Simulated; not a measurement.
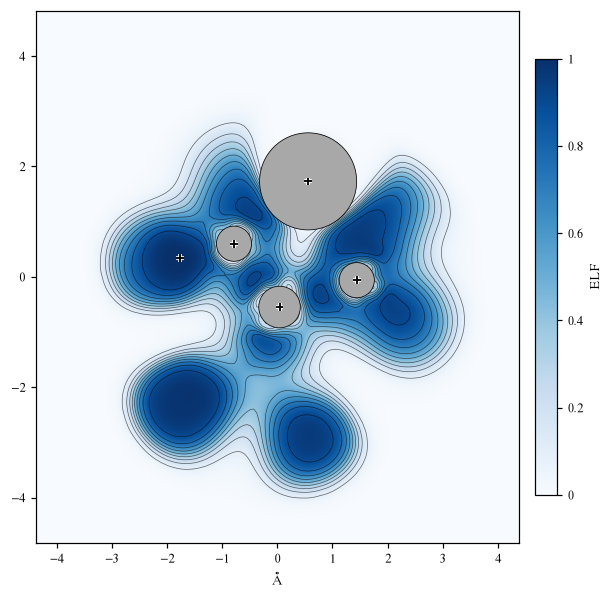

The ELF on a plane through atoms (crosses mark nuclei in the plane; grey discs cover the cores).

Computed with isolated molecule in a Gaussian basis; Kohn-Sham density functional theory, functional PBE0.

Candidates:
A. CF4
B. CH4FOSi (doublet)
C. C2H7LiN2

**Which system is this?**

Candidate C: C2H7LiN2 on the plane of atoms Li3, N4 and H6, which holds C, Li, N and H. C–N (1.42 Å): the ELF peaks at about 0.90 between the atoms (a shared electron pair). Li–N (1.76 Å): the ELF peaks at about 0.90 in the valence shell of N, 0.7 Å from its nucleus, and falls to about 0.15 next to Li; a closed-shell, largely ionic contact.

Run times: 3 timed runs behind this (inputs of 5 to 12 atoms) needed 17 to 24 s of wall time each, on 1 to 2 threads of AMD EPYC (Zen 3). The hosts were shared, and the program was a development build.
